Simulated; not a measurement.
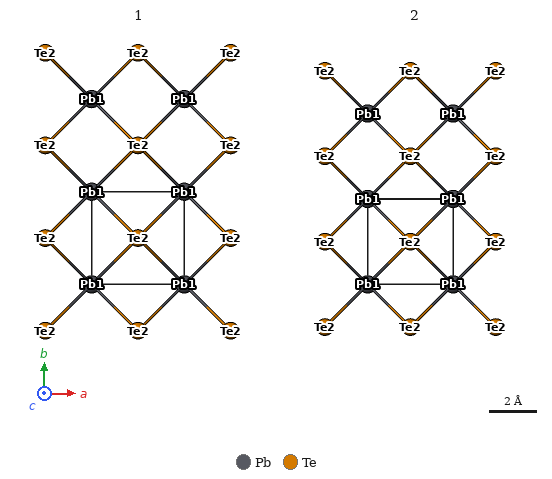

Two geometries of solid TePb (built on the CsCl type), drawn at one scale. One is the start of a relaxation, the other its converged end. A ball-and-stick model of the cell of the calculation, repeated 1 × 2 × 1 with one cell outlined, seen along the c axis.

Computed with DFT, PBE, plane waves, PAW. Set-up: plane-wave cutoff 420 eV; k-point mesh 6 × 6 × 6; occupations fermi dirac; smearing width 0.02 eV; no spin polarisation; cell and atoms relaxed; force threshold 0.005 eV/Å.

### Which one is relaxed?

Structure 1 is the relaxed one. After 5 accepted moves (7 points after the start) the energy has fallen by 308 meV per atom. All forces vanish by symmetry, so only the cell relaxes. Pressure: 17.79 GPa at the start and 0.00 GPa at the end. The SCF was repeated twice at an unchanged geometry on a basis and grid sized afresh for the cell, which shifted the energy by 1.3 meV per atom at most. The atoms keep their places relative to the cell (all moves are under 0.005 Å). The volume changes by +27.5 %, with a = b = c 3.679 → 3.989 Å (+8.4 %). Among the contacts that change: Pb1–Te2 3.186 → 3.455 Å. The space group stays Pm-3m (No. 221). The run took 3.2 s on 4 threads of Arm Neoverse V2 (shared host), peak memory 0.36 GiB.
